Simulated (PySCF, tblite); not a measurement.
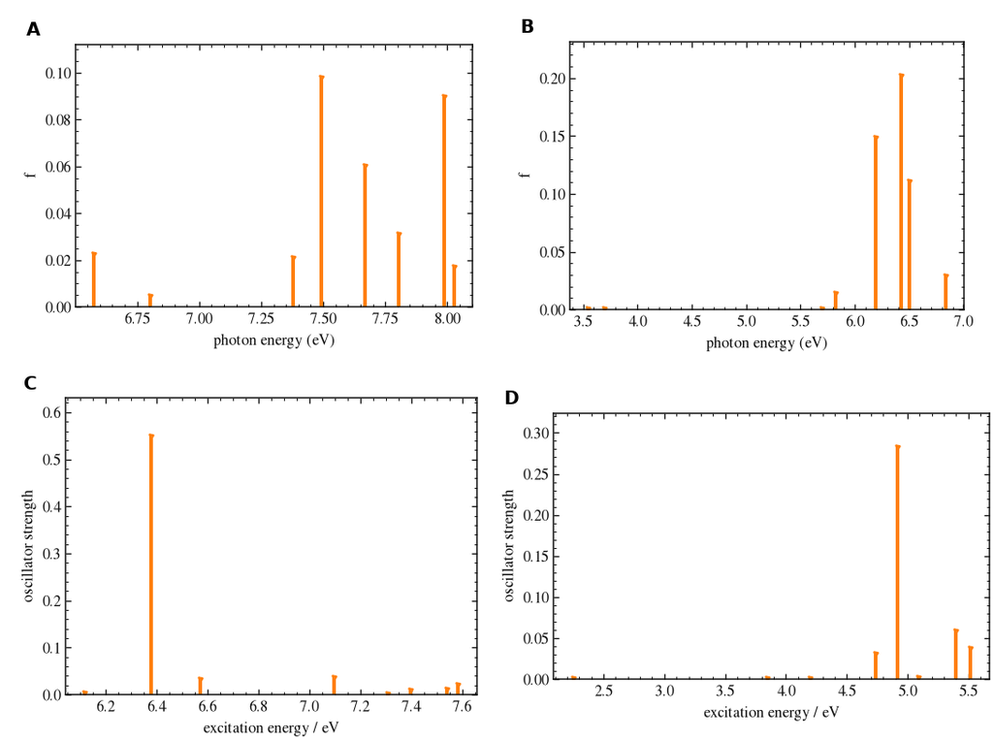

Vertical TDDFT excitations, CAM-B3LYP/def2-SVPD, PySCF 2.14.0, at a GFN2-xTB geometry (a minimum by its frequencies), gas phase. Each panel shows the lowest singlet states that were computed.

Which panel belongs to which molecule?
1. C₂H₁₁BN₂Si, SMILES CCBN[SiH2]N
2. C₂H₉BN₂Si, SMILES C=CBN[SiH2]N
3. C₅H₅BOS, SMILES BCc1cc(=O)c1=S
4. C₅H₆BNO₂, SMILES BNCc1cc(=O)c1=O

A: 1 (S1 at 6.57 eV, brightest at 7.49 eV)
B: 4 (S1 at 3.54 eV, brightest at 6.42 eV)
C: 2 (S1 at 6.12 eV, brightest at 6.38 eV)
D: 3 (S1 at 2.25 eV, brightest at 4.92 eV)

Caveats, for all or some of the runs: core orbitals are frozen in the response; one conformer of a flexible molecule; the tight-binding geometry is rougher than a DFT one and adds to the error.
